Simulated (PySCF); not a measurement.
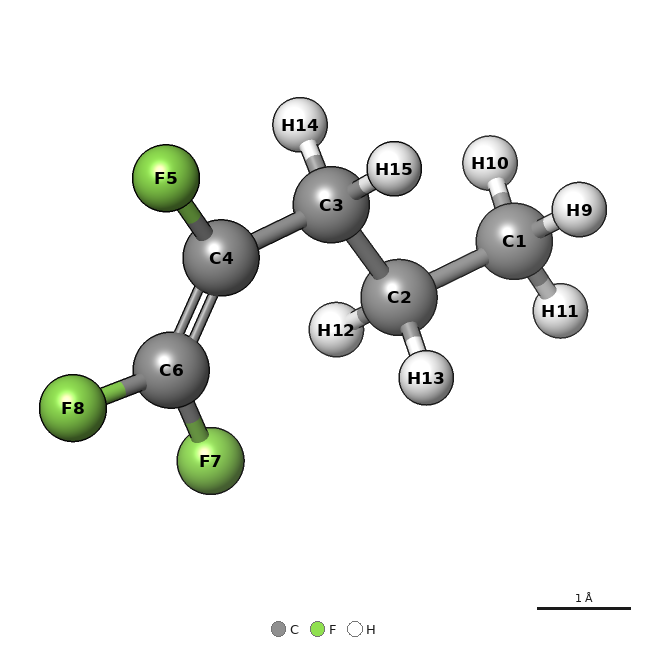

Orthographic view with a scale bar. Geometry: an image of a reaction path computed with GFN2-xTB, not a minimum.

Give an XYZ file in the frame of the picture: x to the right, y up, z towards the viewer, origin at the mean of the atomic positions.

```xyz
15
C5H7F3
C    1.82   0.35  -1.18
C    0.58  -0.26  -0.54
C   -0.15   0.74   0.36
C   -1.33   0.17   1.06
F   -1.93   1.03   1.92
C   -1.87  -1.04   0.96
F   -1.45  -2.02   0.17
F   -2.93  -1.45   1.66
H    2.52   0.69  -0.42
H    1.56   1.19  -1.82
H    2.32  -0.40  -1.79
H   -0.09  -0.60  -1.32
H    0.88  -1.12   0.06
H   -0.48   1.60  -0.23
H    0.53   1.13   1.12
```

Run time: the PBE0/pcSseg-1 NMR shielding run behind this (15 atoms in its input) took 50 s of wall time on one thread (processor not recorded).
